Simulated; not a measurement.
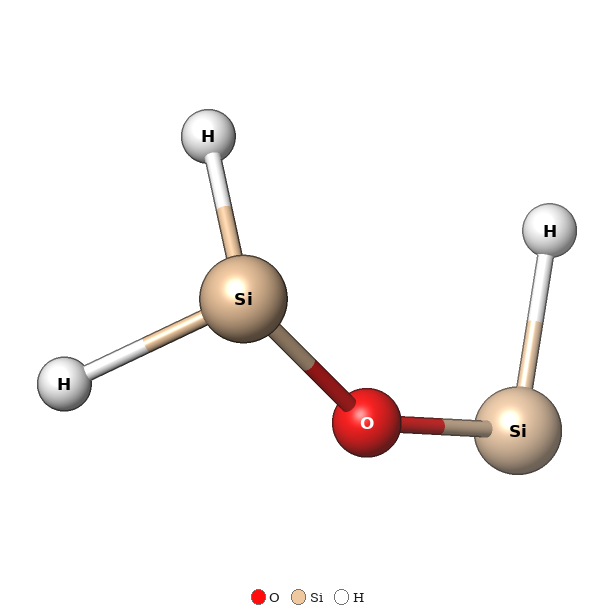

The species has charge −1 and is a spin singlet. Computed geometry: PBE0-D4/def2-TZVPD optimisation. No frequency run is at hand to confirm it as a minimum. Properties computed with RKS PBE0-D4/def2-TZVPPD.

Predict the main results.

The species is H3OSi2(-).
- HOMO energy (Kohn–Sham orbital): −0.33 eV

The PBE0-D4/def2-TZVPPD run behind this (6 atoms in its input) took 1 s of wall time on 2 threads of AMD EPYC 9R45. The host was shared, so the time is rough. The program was a development build.
